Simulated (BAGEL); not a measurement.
# B3LYP/6-31G(d) (density fitting with qzvpp-jkfit, spherical functions) run of C3H3ClS (SMILES S=C=CCCl)

Aim: the energy change on altering one bond length of C3H3ClS at B3LYP/6-31G* (density fitting with qzvpp-jkfit, spherical functions), from 2 runs. 

The results are computed with BAGEL 1.2.2.

21 further runs of the same task are left out: 1 that didn't finish, 20 set aside as unsound or not needed.

### Step 1. Starting point

C3H3ClS has 8 atoms, charge 0, and is taken as a singlet. As SMILES, `S=C=CCCl`. The shape is that of a GFN2-xTB optimisation. This is one conformer, not always the lowest.

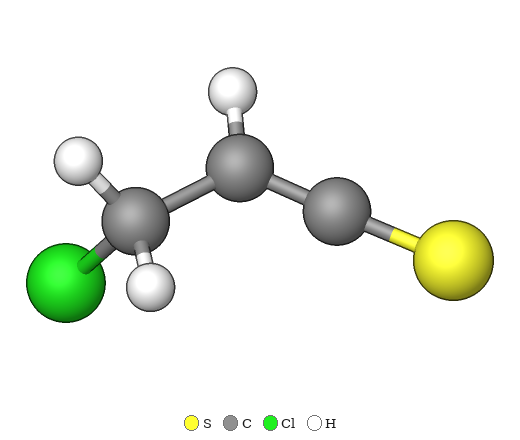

Viewed from a chosen angle; sulfur yellow, carbon grey, chlorine green, hydrogen white.

### Step 2. The energy at B3LYP/6-31G(d) (density fitting with qzvpp-jkfit, spherical functions)

The input, job.json:

```json
{ "bagel" : [

{
  "title" : "molecule",
  "basis" : "6-31gs.json",
  "df_basis" : "qzvpp-jkfit",
  "angstrom" : "true",
  "geometry" : [
    { "atom" : "S", "xyz" : [      -2.427770,      -1.164600,       1.338940 ] },
    { "atom" : "C", "xyz" : [      -1.108370,      -0.446430,       0.945130 ] },
    { "atom" : "C", "xyz" : [      -0.028500,       0.201500,       0.613300 ] },
    { "atom" : "C", "xyz" : [       0.489470,       0.303210,      -0.777660 ] },
    { "atom" : "Cl", "xyz" : [       1.863370,      -0.850820,      -1.026300 ] },
    { "atom" : "H", "xyz" : [       0.584470,       0.625690,       1.396680 ] },
    { "atom" : "H", "xyz" : [       0.896010,       1.292940,      -0.977870 ] },
    { "atom" : "H", "xyz" : [      -0.268690,       0.038510,      -1.512220 ] }
  ]
},

{ "title" : "ks", "xc_func" : "b3lyp" },

{ "title" : "print", "file" : "orbitals.molden", "orbitals" : "true" }

]}
```

The basis set 6-31G* is read from a file made from the Basis Set Exchange's data (not shown).

Command:

```console
BAGEL_NUM_THREADS=1 BAGEL job.json > job.out
```

The log of the run:

```text
* using 1 threads per process

  ===============================================================
  ===============================================================

  *** Geometry ***

  { "atom" : "S", "xyz" : [     -4.587820,     -2.200775,      2.530230 ] },
  { "atom" : "C", "xyz" : [     -2.094516,     -0.843630,      1.786037 ] },
  { "atom" : "C", "xyz" : [     -0.053857,      0.380780,      1.158969 ] },
  { "atom" : "C", "xyz" : [      0.924964,      0.572984,     -1.469564 ] },
  { "atom" : "Cl", "xyz" : [      3.521259,     -1.607817,     -1.939426 ] },
  { "atom" : "H", "xyz" : [      1.104488,      1.182383,      2.639343 ] },
  { "atom" : "H", "xyz" : [      1.693214,      2.443302,     -1.847906 ] },
  { "atom" : "H", "xyz" : [     -0.507751,      0.072773,     -2.857682 ] },

  Number of auxiliary basis functions:      535

  Since a DF basis is specified, we compute 2- and 3-index integrals:
    o Being stored without compression. Storage requirement is 0.030 GB

  Number of basis functions:       84
  Number of electrons      :       54

    * METHOD: MOLECULE                             0.31

  *** Kohn-Sham DFT ***

    * Removing 15202 points whose weight is below 1.00e-10
    * Grid points: 104046

  === Nuclear Repulsion ===
   227.2925200914

       - DIIS with orbital gradients will be used.

  === KS iteration (b3lyp / 6-31gs.json) ===
      0       -950.23385394          0.13147644           0.39
      1       -947.60282706          0.12701356           0.37
      2       -895.28026657          0.14476681           0.38
      3       -929.93125681          0.16964052           0.37
      4       -970.08021492          0.07935463           0.38
      5       -973.19248344          0.04057445           0.37
      6       -974.37645039          0.01152105           0.37
      7       -974.43744651          0.00526540           0.37
      8       -974.44687815          0.00277835           0.37
      9       -974.45458161          0.00037754           0.37
     10       -974.45467230          0.00018886           0.39
     11       -974.45469217          0.00004384           0.38
     12       -974.45469324          0.00000976           0.38
     13       -974.45469331          0.00000361           0.39
     14       -974.45469332          0.00000107           0.38
     15       -974.45469332          0.00000064           0.39
     16       -974.45469332          0.00000013           0.38
     17       -974.45469332          0.00000008           0.37
     18       -974.45469332          0.00000003           0.38
     19       -974.45469332          0.00000002           0.38
     20       -974.45469332          0.00000000           0.40
    * SCF iteration converged.

    * Permanent dipole moment:
           (    0.290848,    -0.675405,    -0.082241) a.u.

    * METHOD: KS                                   8.48

    * METHOD: PRINT                                0.02

  ===============================================================
```

It took 9 s on 1 thread of Arm Neoverse V1, shared host; peak memory 0.44 GiB.

### Step 3. The distorted shape

The input, input.json:

```json
{ "bagel" : [

{
  "title" : "molecule",
  "basis" : "6-31gs.json",
  "df_basis" : "qzvpp-jkfit",
  "angstrom" : true,
  "geometry" : [
    { "atom" : "S", "xyz" : [      -2.048681,      -1.032247,       1.706229 ] },
    { "atom" : "C", "xyz" : [      -0.729281,      -0.314077,       1.312419 ] },
    { "atom" : "C", "xyz" : [       0.350589,       0.333853,       0.980589 ] },
    { "atom" : "C", "xyz" : [       0.868559,       0.435563,      -0.410371 ] },
    { "atom" : "Cl", "xyz" : [       2.242459,      -0.718467,      -0.659011 ] },
    { "atom" : "H", "xyz" : [       0.963559,       0.758043,       1.763969 ] },
    { "atom" : "H", "xyz" : [       1.275099,       1.425293,      -0.610581 ] },
    { "atom" : "H", "xyz" : [      -0.268690,       0.038510,      -1.512220 ] }
  ]
},

{
  "title" : "ks",
  "xc_func" : "b3lyp"
},

{
  "title" : "print",
  "file" : "orbitals.molden",
  "orbitals" : true
}

]}
```

The basis set 6-31G* is read from a file made from the Basis Set Exchange's data (not shown).

Command:

```console
BAGEL_NUM_THREADS=1 BAGEL input.json > input.out
```

The log of the run:

```text
* using 1 threads per process

  ===============================================================
  ===============================================================

  *** Geometry ***

  { "atom" : "S", "xyz" : [     -3.871446,     -1.950664,      3.224306 ] },
  { "atom" : "C", "xyz" : [     -1.378141,     -0.593520,      2.480112 ] },
  { "atom" : "C", "xyz" : [      0.662517,      0.630891,      1.853045 ] },
  { "atom" : "C", "xyz" : [      1.641339,      0.823095,     -0.775489 ] },
  { "atom" : "Cl", "xyz" : [      4.237633,     -1.357706,     -1.245350 ] },
  { "atom" : "H", "xyz" : [      1.820863,      1.432494,      3.333418 ] },
  { "atom" : "H", "xyz" : [      2.409588,      2.693413,     -1.153831 ] },
  { "atom" : "H", "xyz" : [     -0.507751,      0.072773,     -2.857682 ] },

  Number of auxiliary basis functions:      535

  Since a DF basis is specified, we compute 2- and 3-index integrals:
    o Being stored without compression. Storage requirement is 0.030 GB

  Number of basis functions:       84
  Number of electrons      :       54

    * METHOD: MOLECULE                             0.32

  *** Kohn-Sham DFT ***

    * Removing 14758 points whose weight is below 1.00e-10
    * Grid points: 104490

  === Nuclear Repulsion ===
   225.3001145462

       - DIIS with orbital gradients will be used.

  === KS iteration (b3lyp / 6-31gs.json) ===
      0       -949.96179313          0.12735636           0.41
      1       -939.57943353          0.13941748           0.38
      2       -873.52020610          0.13714673           0.40
      3       -911.50219864          0.16548107           0.40
      4       -964.21783871          0.11069096           0.40
      5       -971.41128207          0.05576637           0.38
      6       -971.09278117          0.05512465           0.38
      7       -962.60025046          0.08359166           0.38
      8       -936.32555112          0.17773792           0.38
      9       -968.97749477          0.07788475           0.39
     10       -974.26006333          0.01373848           0.39
     11       -974.22802077          0.01588903           0.39
     12       -974.37566330          0.00256338           0.39
     13       -974.37907784          0.00127611           0.39
     14       -974.37991117          0.00046223           0.38
     15       -974.38003725          0.00013520           0.38
     16       -974.38004752          0.00005722           0.39
     17       -974.38004932          0.00001724           0.39
     18       -974.38004953          0.00000373           0.39
     19       -974.38004954          0.00000118           0.40
     20       -974.38004954          0.00000057           0.39
     21       -974.38004954          0.00000038           0.39
     22       -974.38004954          0.00000011           0.39
     23       -974.38004954          0.00000002           0.39
     24       -974.38004954          0.00000002           0.40
     25       -974.38004954          0.00000001           0.40
     26       -974.38004954          0.00000000           0.40
    * SCF iteration converged.

    * Permanent dipole moment:
           (    0.164793,    -0.632549,    -0.228877) a.u.

    * METHOD: KS                                  11.08

    * METHOD: PRINT                                0.02

  ===============================================================
```

It took 12 s on 1 thread of Arm Neoverse V1, shared host; peak memory 0.45 GiB.

### Step 4. Outcome

At B3LYP/6-31G* (density fitting with qzvpp-jkfit, spherical functions):

| quantity | value |
| --- | --- |
| first shape: total energy | -974.45469 Eh |
| first shape: dipole moment | 1.88 D |
| first shape: HOMO energy | -6.38 eV |
| first shape: LUMO energy | -2.49 eV |
| first shape: HOMO–LUMO gap | 3.89 eV |
| distorted shape: total energy | -974.38005 Eh |
| distorted shape: dipole moment | 1.76 D |
| distorted shape: HOMO energy | -6.43 eV |
| distorted shape: LUMO energy | -2.52 eV |
| distorted shape: HOMO–LUMO gap | 3.91 eV |
| energy change with the C4–H8 bond stretched from 1.088 to 1.633 Å | 2.031 eV |

**Reading.** One bond (distorted shape) is far stretched, which a spin-restricted single reference describes badly; a broken-symmetry solution may lie lower. With the C4–H8 bond stretched from 1.088 to 1.633 Å the energy rises by 2.03 eV (47 kcal/mol). The first shape isn't relaxed at this level, so the change isn't measured from a minimum. A restricted reference can't describe the breaking bond well at this length.
